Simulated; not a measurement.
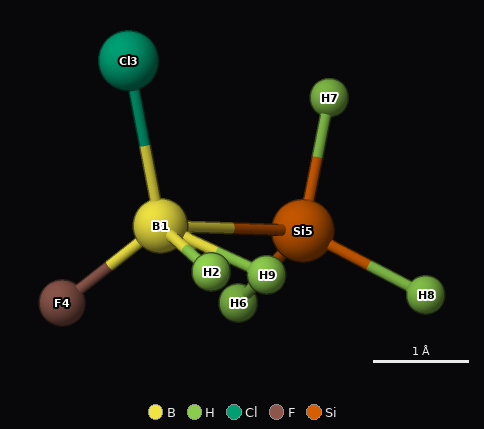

**Figure 1.** The input geometry (ball-and-stick view, seen at a tilt; atoms are numbered from 1 in the order of the input). Bond lengths as drawn: B–Cl 1.82 Å, B–F 1.36 Å, B–H 1.26 to 1.33 Å, B–Si 2.20 Å and H–Si 1.48 to 1.49 Å.

Molecular dynamics, with input and output: BSiH5ClF (part 1 of 3)

- system: BSiH5ClF
- method: RKS B3LYP/6-31G*

It belongs to a series of runs on one base structure; here: dynamics from the highest image of the converged band. Figures and captions count atoms from 1; the log counts them from 0 in places.

Input:
```yaml
crystal:
  periodic: [false, false, false]
  atoms:
    - { symbol: B, position_ang: [0.093875, -0.218575, 0.169228] }
    - { symbol: H, position_ang: [0.000975, 0.526778, 1.263763] }
    - { symbol: Cl, position_ang: [1.57227, 0.458786, -0.654782] }
    - { symbol: F, position_ang: [-1.108492, -0.178685, -0.471394] }
    - { symbol: Si, position_ang: [0.492895, -2.303369, 0.740995] }
    - { symbol: H, position_ang: [-0.595146, -3.05547, 0.068801] }
    - { symbol: H, position_ang: [1.829222, -2.663112, 0.212134] }
    - { symbol: H, position_ang: [0.454309, -2.613725, 2.200298] }
    - { symbol: H, position_ang: [0.121592, -0.48443, 1.400759] }
basis:
  gaussian: { orbitals: "6-31G*" }
hamiltonian:
  xc: b3lyp
md:
  timestep: 0.5
  n_steps: 200
  ensemble: nve
  temperature: 100.0
  initial_velocities: maxwell_boltzmann
  seed: 7899
```

Run as:
```bash
dft run input.yaml --threads 1 --pin off --max-ram 2048MiB --backend cpu --events-out ev --progress --plain --runs-dir out
```

Output:
```
Engine: dft, aarch64-unknown-linux-gnu
Functional definition: B3LYP
  parameter a0 = 0.2
  parameter ax = 0.72
  parameter ac = 0.81
  exchange = (1 - a0 - ax)*slater_x + ax*b88_x + a0*exact_x
  correlation = (1 - ac)*vwn_rpa_c + ac*lyp_c
836 factors; integrals over basis functions are off by at most 7.7e-4 eV
mean field evaluation 1: about -23873.6605 eV, gradient 2.7e1 eV
mean field evaluation 2: about -23872.6674 eV, gradient 3.9e1 eV
mean field evaluation 4: about -23874.9450 eV, gradient 1.0e0 eV
mean field evaluation 8: about -23874.9619 eV, gradient 2.4e-2 eV
mean field -23874.96187778 eV, -877.3886659778 hartree, gradient 2.4e-5 eV, S^2 0.000000; 0 other end points of the search recorded, 0 dependent functions left out
the calculation of the forces begins
reference -23874.96211119 eV, -877.3886745557 hartree; 25, 25 occupied and 53, 53 virtual orbitals, 836 factors
md step     0: t =     0.00 fs  T =   100.0 K  F+E_penalty+E_count = -23874.96187778 eV  E_kin = 0.090482 eV  conserved = -23874.87139578 eV  (24 SCF iters)
these checks for a lower state are left out or cut short: starts, cluster_reference, orbital_swaps, neighbouring_geometries, increment
836 factors; integrals over basis functions are off by at most 7.7e-4 eV
mean field evaluation 16: about -23874.9608 eV, gradient 3.4e-1 eV
mean field -23874.96128589 eV, -877.3886442264 hartree, gradient 1.4e-5 eV, S^2 0.000000; 0 other end points of the search recorded, 0 dependent functions left out
the calculation of the forces begins
reference -23874.96151930 eV, -877.3886528040 hartree; 25, 25 occupied and 53, 53 virtual orbitals, 836 factors
md step     1: t =     0.50 fs  T =    99.3 K  F+E_penalty+E_count = -23874.96128589 eV  E_kin = 0.089893 eV  conserved = -23874.87139260 eV  (23 SCF iters)
[... from here on the SCF iterations and repeated set-up lines of each step are left out, up to the last step ...]
md step     2: t =     1.00 fs  T =    97.5 K  F+E_penalty+E_count = -23874.95957097 eV  E_kin = 0.088189 eV  conserved = -23874.87138150 eV  (23 SCF iters)
md step     3: t =     1.50 fs  T =    94.5 K  F+E_penalty+E_count = -23874.95691295 eV  E_kin = 0.085549 eV  conserved = -23874.87136402 eV  (23 SCF iters)
md step     4: t =     2.00 fs  T =    90.9 K  F+E_penalty+E_count = -23874.95359255 eV  E_kin = 0.082250 eV  conserved = -23874.87134247 eV  (23 SCF iters)
md step     5: t =     2.50 fs  T =    86.9 K  F+E_penalty+E_count = -23874.94995443 eV  E_kin = 0.078635 eV  conserved = -23874.87131960 eV  (23 SCF iters)
md step     6: t =     3.00 fs  T =    83.0 K  F+E_penalty+E_count = -23874.94636443 eV  E_kin = 0.075066 eV  conserved = -23874.87129799 eV  (23 SCF iters)
md step     7: t =     3.50 fs  T =    79.5 K  F+E_penalty+E_count = -23874.94316828 eV  E_kin = 0.071889 eV  conserved = -23874.87127974 eV  (23 SCF iters)
md step     8: t =     4.00 fs  T =    76.7 K  F+E_penalty+E_count = -23874.94065703 eV  E_kin = 0.069391 eV  conserved = -23874.87126627 eV  (23 SCF iters)
md step     9: t =     4.50 fs  T =    74.9 K  F+E_penalty+E_count = -23874.93904386 eV  E_kin = 0.067786 eV  conserved = -23874.87125814 eV  (23 SCF iters)
md step    10: t =     5.00 fs  T =    74.3 K  F+E_penalty+E_count = -23874.93845499 eV  E_kin = 0.067200 eV  conserved = -23874.87125518 eV  (22 SCF iters)
md step    11: t =     5.50 fs  T =    74.8 K  F+E_penalty+E_count = -23874.93893527 eV  E_kin = 0.067679 eV  conserved = -23874.87125629 eV  (22 SCF iters)
md step    12: t =     6.00 fs  T =    76.5 K  F+E_penalty+E_count = -23874.94046746 eV  E_kin = 0.069208 eV  conserved = -23874.87125952 eV  (23 SCF iters)
md step    13: t =     6.50 fs  T =    79.3 K  F+E_penalty+E_count = -23874.94300245 eV  E_kin = 0.071740 eV  conserved = -23874.87126262 eV  (23 SCF iters)
md step    14: t =     7.00 fs  T =    83.1 K  F+E_penalty+E_count = -23874.94649490 eV  E_kin = 0.075231 eV  conserved = -23874.87126393 eV  (23 SCF iters)
md step    15: t =     7.50 fs  T =    88.1 K  F+E_penalty+E_count = -23874.95093593 eV  E_kin = 0.079674 eV  conserved = -23874.87126175 eV  (23 SCF iters)
md step    16: t =     8.00 fs  T =    94.1 K  F+E_penalty+E_count = -23874.95637902 eV  E_kin = 0.085124 eV  conserved = -23874.87125526 eV  (23 SCF iters)
md step    17: t =     8.50 fs  T =   101.4 K  F+E_penalty+E_count = -23874.96295108 eV  E_kin = 0.091706 eV  conserved = -23874.87124521 eV  (25 SCF iters)
md step    18: t =     9.00 fs  T =   110.1 K  F+E_penalty+E_count = -23874.97084429 eV  E_kin = 0.099611 eV  conserved = -23874.87123358 eV  (25 SCF iters)
md step    19: t =     9.50 fs  T =   120.5 K  F+E_penalty+E_count = -23874.98029006 eV  E_kin = 0.109067 eV  conserved = -23874.87122285 eV  (25 SCF iters)
md step    20: t =    10.00 fs  T =   133.0 K  F+E_penalty+E_count = -23874.99152155 eV  E_kin = 0.120306 eV  conserved = -23874.87121588 eV  (25 SCF iters)
md step    21: t =    10.50 fs  T =   147.6 K  F+E_penalty+E_count = -23875.00473316 eV  E_kin = 0.133519 eV  conserved = -23874.87121431 eV  (25 SCF iters)
md step    22: t =    11.00 fs  T =   164.5 K  F+E_penalty+E_count = -23875.02005228 eV  E_kin = 0.148834 eV  conserved = -23874.87121844 eV  (25 SCF iters)
md step    23: t =    11.50 fs  T =   183.8 K  F+E_penalty+E_count = -23875.03753188 eV  E_kin = 0.166305 eV  conserved = -23874.87122673 eV  (25 SCF iters)
md step    24: t =    12.00 fs  T =   205.5 K  F+E_penalty+E_count = -23875.05716742 eV  E_kin = 0.185931 eV  conserved = -23874.87123646 eV  (25 SCF iters)
md step    25: t =    12.50 fs  T =   229.5 K  F+E_penalty+E_count = -23875.07892750 eV  E_kin = 0.207682 eV  conserved = -23874.87124535 eV  (25 SCF iters)
md step    26: t =    13.00 fs  T =   255.9 K  F+E_penalty+E_count = -23875.10277564 eV  E_kin = 0.231522 eV  conserved = -23874.87125348 eV  (25 SCF iters)
md step    27: t =    13.50 fs  T =   284.5 K  F+E_penalty+E_count = -23875.12865894 eV  E_kin = 0.257395 eV  conserved = -23874.87126355 eV  (25 SCF iters)
md step    28: t =    14.00 fs  T =   315.2 K  F+E_penalty+E_count = -23875.15645986 eV  E_kin = 0.285180 eV  conserved = -23874.87127953 eV  (25 SCF iters)
md step    29: t =    14.50 fs  T =   347.7 K  F+E_penalty+E_count = -23875.18593737 eV  E_kin = 0.314634 eV  conserved = -23874.87130302 eV  (25 SCF iters)
md step    30: t =    15.00 fs  T =   381.7 K  F+E_penalty+E_count = -23875.21671112 eV  E_kin = 0.345381 eV  conserved = -23874.87133043 eV  (25 SCF iters)
md step    31: t =    15.50 fs  T =   416.6 K  F+E_penalty+E_count = -23875.24832901 eV  E_kin = 0.376976 eV  conserved = -23874.87135291 eV  (25 SCF iters)
md step    32: t =    16.00 fs  T =   452.1 K  F+E_penalty+E_count = -23875.28041036 eV  E_kin = 0.409049 eV  conserved = -23874.87136131 eV  (28 SCF iters)
md step    33: t =    16.50 fs  T =   487.9 K  F+E_penalty+E_count = -23875.31279471 eV  E_kin = 0.441443 eV  conserved = -23874.87135123 eV  (28 SCF iters)
md step    34: t =    17.00 fs  T =   524.2 K  F+E_penalty+E_count = -23875.34561213 eV  E_kin = 0.474284 eV  conserved = -23874.87132775 eV  (28 SCF iters)
md step    35: t =    17.50 fs  T =   561.3 K  F+E_penalty+E_count = -23875.37921792 eV  E_kin = 0.507915 eV  conserved = -23874.87130257 eV  (28 SCF iters)
md step    36: t =    18.00 fs  T =   599.8 K  F+E_penalty+E_count = -23875.41401393 eV  E_kin = 0.542724 eV  conserved = -23874.87129034 eV  (28 SCF iters)
md step    37: t =    18.50 fs  T =   639.8 K  F+E_penalty+E_count = -23875.45022775 eV  E_kin = 0.578927 eV  conserved = -23874.87130056 eV  (28 SCF iters)
md step    38: t =    19.00 fs  T =   681.3 K  F+E_penalty+E_count = -23875.48775932 eV  E_kin = 0.616425 eV  conserved = -23874.87133394 eV  (28 SCF iters)
md step    39: t =    19.50 fs  T =   723.7 K  F+E_penalty+E_count = -23875.52617566 eV  E_kin = 0.654797 eV  conserved = -23874.87137892 eV  (28 SCF iters)
md step    40: t =    20.00 fs  T =   766.4 K  F+E_penalty+E_count = -23875.56488579 eV  E_kin = 0.693469 eV  conserved = -23874.87141634 eV  (25 SCF iters)
md step    41: t =    20.50 fs  T =   809.0 K  F+E_penalty+E_count = -23875.60342312 eV  E_kin = 0.731993 eV  conserved = -23874.87143026 eV  (28 SCF iters)
md step    42: t =    21.00 fs  T =   851.3 K  F+E_penalty+E_count = -23875.64167117 eV  E_kin = 0.770250 eV  conserved = -23874.87142092 eV  (28 SCF iters)
md step    43: t =    21.50 fs  T =   893.5 K  F+E_penalty+E_count = -23875.67985094 eV  E_kin = 0.808445 eV  conserved = -23874.87140609 eV  (28 SCF iters)
md step    44: t =    22.00 fs  T =   935.9 K  F+E_penalty+E_count = -23875.71823645 eV  E_kin = 0.846825 eV  conserved = -23874.87141140 eV  (28 SCF iters)
md step    45: t =    22.50 fs  T =   978.5 K  F+E_penalty+E_count = -23875.75677869 eV  E_kin = 0.885331 eV  conserved = -23874.87144727 eV  (28 SCF iters)
md step    46: t =    23.00 fs  T =  1020.6 K  F+E_penalty+E_count = -23875.79495659 eV  E_kin = 0.923458 eV  conserved = -23874.87149905 eV  (28 SCF iters)
md step    47: t =    23.50 fs  T =  1061.5 K  F+E_penalty+E_count = -23875.83200515 eV  E_kin = 0.960468 eV  conserved = -23874.87153736 eV  (28 SCF iters)
md step    48: t =    24.00 fs  T =  1100.6 K  F+E_penalty+E_count = -23875.86736063 eV  E_kin = 0.995820 eV  conserved = -23874.87154082 eV  (25 SCF iters)
md step    49: t =    24.50 fs  T =  1137.8 K  F+E_penalty+E_count = -23875.90098704 eV  E_kin = 1.029476 eV  conserved = -23874.87151088 eV  (25 SCF iters)
md step    50: t =    25.00 fs  T =  1173.6 K  F+E_penalty+E_count = -23875.93336324 eV  E_kin = 1.061895 eV  conserved = -23874.87146828 eV  (25 SCF iters)
md step    51: t =    25.50 fs  T =  1208.8 K  F+E_penalty+E_count = -23875.96516673 eV  E_kin = 1.093728 eV  conserved = -23874.87143868 eV  (25 SCF iters)
md step    52: t =    26.00 fs  T =  1243.8 K  F+E_penalty+E_count = -23875.99686390 eV  E_kin = 1.125423 eV  conserved = -23874.87144094 eV  (25 SCF iters)
md step    53: t =    26.50 fs  T =  1278.7 K  F+E_penalty+E_count = -23876.02842687 eV  E_kin = 1.156952 eV  conserved = -23874.87147468 eV  (25 SCF iters)
md step    54: t =    27.00 fs  T =  1312.8 K  F+E_penalty+E_count = -23876.05933224 eV  E_kin = 1.187810 eV  conserved = -23874.87152264 eV  (25 SCF iters)
md step    55: t =    27.50 fs  T =  1345.3 K  F+E_penalty+E_count = -23876.08882927 eV  E_kin = 1.217270 eV  conserved = -23874.87155913 eV  (25 SCF iters)
md step    56: t =    28.00 fs  T =  1375.7 K  F+E_penalty+E_count = -23876.11634012 eV  E_kin = 1.244776 eV  conserved = -23874.87156400 eV  (25 SCF iters)
md step    57: t =    28.50 fs  T =  1403.9 K  F+E_penalty+E_count = -23876.14176928 eV  E_kin = 1.270233 eV  conserved = -23874.87153583 eV  (25 SCF iters)
md step    58: t =    29.00 fs  T =  1430.1 K  F+E_penalty+E_count = -23876.16550447 eV  E_kin = 1.294005 eV  conserved = -23874.87149905 eV  (25 SCF iters)
md step    59: t =    29.50 fs  T =  1455.1 K  F+E_penalty+E_count = -23876.18805767 eV  E_kin = 1.316574 eV  conserved = -23874.87148383 eV  (25 SCF iters)
md step    60: t =    30.00 fs  T =  1478.9 K  F+E_penalty+E_count = -23876.20962502 eV  E_kin = 1.338126 eV  conserved = -23874.87149921 eV  (24 SCF iters)
md step    61: t =    30.50 fs  T =  1501.3 K  F+E_penalty+E_count = -23876.22994531 eV  E_kin = 1.358418 eV  conserved = -23874.87152733 eV  (25 SCF iters)
md step    62: t =    31.00 fs  T =  1521.9 K  F+E_penalty+E_count = -23876.24856530 eV  E_kin = 1.377026 eV  conserved = -23874.87153944 eV  (28 SCF iters)
md step    63: t =    31.50 fs  T =  1540.4 K  F+E_penalty+E_count = -23876.26528199 eV  E_kin = 1.393765 eV  conserved = -23874.87151724 eV  (25 SCF iters)
md step    64: t =    32.00 fs  T =  1557.2 K  F+E_penalty+E_count = -23876.28042572 eV  E_kin = 1.408961 eV  conserved = -23874.87146462 eV  (25 SCF iters)
md step    65: t =    32.50 fs  T =  1573.1 K  F+E_penalty+E_count = -23876.29479489 eV  E_kin = 1.423390 eV  conserved = -23874.87140511 eV  (25 SCF iters)
md step    66: t =    33.00 fs  T =  1589.2 K  F+E_penalty+E_count = -23876.30929064 eV  E_kin = 1.437924 eV  conserved = -23874.87136690 eV  (25 SCF iters)
md step    67: t =    33.50 fs  T =  1606.0 K  F+E_penalty+E_count = -23876.32447832 eV  E_kin = 1.453110 eV  conserved = -23874.87136840 eV  (25 SCF iters)
md step    68: t =    34.00 fs  T =  1623.4 K  F+E_penalty+E_count = -23876.34031474 eV  E_kin = 1.468908 eV  conserved = -23874.87140717 eV  (25 SCF iters)
md step    69: t =    34.50 fs  T =  1640.9 K  F+E_penalty+E_count = -23876.35618165 eV  E_kin = 1.484719 eV  conserved = -23874.87146266 eV  (25 SCF iters)
md step    70: t =    35.00 fs  T =  1657.4 K  F+E_penalty+E_count = -23876.37119804 eV  E_kin = 1.499690 eV  conserved = -23874.87150775 eV  (28 SCF iters)
md step    71: t =    35.50 fs  T =  1672.3 K  F+E_penalty+E_count = -23876.38463767 eV  E_kin = 1.513111 eV  conserved = -23874.87152676 eV  (28 SCF iters)
md step    72: t =    36.00 fs  T =  1685.1 K  F+E_penalty+E_count = -23876.39619501 eV  E_kin = 1.524676 eV  conserved = -23874.87151925 eV  (28 SCF iters)
md step    73: t =    36.50 fs  T =  1695.8 K  F+E_penalty+E_count = -23876.40594746 eV  E_kin = 1.534437 eV  conserved = -23874.87151090 eV  (28 SCF iters)
md step    74: t =    37.00 fs  T =  1704.7 K  F+E_penalty+E_count = -23876.41399301 eV  E_kin = 1.542466 eV  conserved = -23874.87152657 eV  (28 SCF iters)
md step    75: t =    37.50 fs  T =  1711.4 K  F+E_penalty+E_count = -23876.42007302 eV  E_kin = 1.548501 eV  conserved = -23874.87157159 eV  (28 SCF iters)
md step    76: t =    38.00 fs  T =  1715.1 K  F+E_penalty+E_count = -23876.42349522 eV  E_kin = 1.551871 eV  conserved = -23874.87162461 eV  (28 SCF iters)
md step    77: t =    38.50 fs  T =  1715.0 K  F+E_penalty+E_count = -23876.42345703 eV  E_kin = 1.551804 eV  conserved = -23874.87165319 eV  (28 SCF iters)
md step    78: t =    39.00 fs  T =  1710.7 K  F+E_penalty+E_count = -23876.41953473 eV  E_kin = 1.547897 eV  conserved = -23874.87163811 eV  (24 SCF iters)
md step    79: t =    39.50 fs  T =  1702.4 K  F+E_penalty+E_count = -23876.41197387 eV  E_kin = 1.540388 eV  conserved = -23874.87158598 eV  (28 SCF iters)
md step    80: t =    40.00 fs  T =  1691.0 K  F+E_penalty+E_count = -23876.40159356 eV  E_kin = 1.530074 eV  conserved = -23874.87151942 eV  (28 SCF iters)
md step    81: t =    40.50 fs  T =  1677.6 K  F+E_penalty+E_count = -23876.38941639 eV  E_kin = 1.517947 eV  conserved = -23874.87146910 eV  (28 SCF iters)
md step    82: t =    41.00 fs  T =  1663.1 K  F+E_penalty+E_count = -23876.37623209 eV  E_kin = 1.504782 eV  conserved = -23874.87144971 eV  (28 SCF iters)
md step    83: t =    41.50 fs  T =  1647.7 K  F+E_penalty+E_count = -23876.36235247 eV  E_kin = 1.490894 eV  conserved = -23874.87145849 eV  (28 SCF iters)
md step    84: t =    42.00 fs  T =  1631.5 K  F+E_penalty+E_count = -23876.34765057 eV  E_kin = 1.476174 eV  conserved = -23874.87147672 eV  (28 SCF iters)
md step    85: t =    42.50 fs  T =  1614.0 K  F+E_penalty+E_count = -23876.33185338 eV  E_kin = 1.460373 eV  conserved = -23874.87148043 eV  (28 SCF iters)
md step    86: t =    43.00 fs  T =  1595.3 K  F+E_penalty+E_count = -23876.31491833 eV  E_kin = 1.443464 eV  conserved = -23874.87145417 eV  (28 SCF iters)
md step    87: t =    43.50 fs  T =  1575.8 K  F+E_penalty+E_count = -23876.29726365 eV  E_kin = 1.425859 eV  conserved = -23874.87140491 eV  (28 SCF iters)
md step    88: t =    44.00 fs  T =  1556.4 K  F+E_penalty+E_count = -23876.27966012 eV  E_kin = 1.408301 eV  conserved = -23874.87135961 eV  (28 SCF iters)
md step    89: t =    44.50 fs  T =  1537.8 K  F+E_penalty+E_count = -23876.26281940 eV  E_kin = 1.391472 eV  conserved = -23874.87134720 eV  (28 SCF iters)
```

The B3LYP/6-31G* dynamics run behind this (9 atoms in its input) needed 11 min of wall time on one thread of Arm Neoverse V1, with a peak memory of 0.19 GiB. The host was shared, so the time is rough. The program was a development build.
